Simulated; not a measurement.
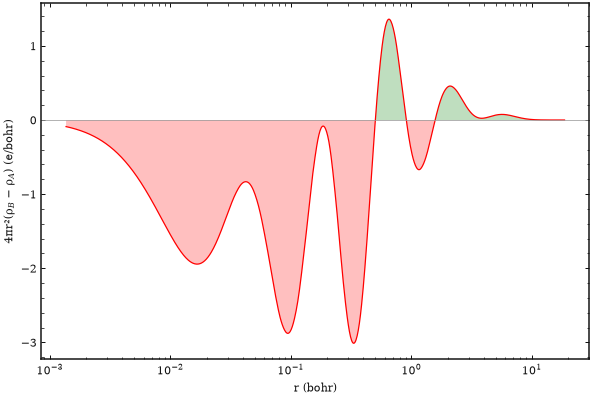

Two nuclei with the same 37 electrons, [Kr] 5s1 (high spin), were computed: Rb; Sr⁺. Computed with the in-house radial solver: scalar-relativistic Kohn-Sham, LB94 model potential, spin-polarised, spherical densities, finite nucleus.

The plot shows the radial density of run B less that of run A; on the logarithmic r axis, areas aren't charges.

Which run is A and which is B? Where does the charge move?

Answer. A is Sr⁺; B is Rb. B holds 1.1 electrons more than A where the difference is positive (most at r = 0.65 bohr) and 1.1 electrons fewer where it is negative (most at r = 0.33 bohr), with no net change. The larger nuclear charge draws every shell in.

Time and hardware: of two timed runs behind this, the shorter needed 3.9 s of wall time and the longer 9.9 s, on one thread (processor not recorded).
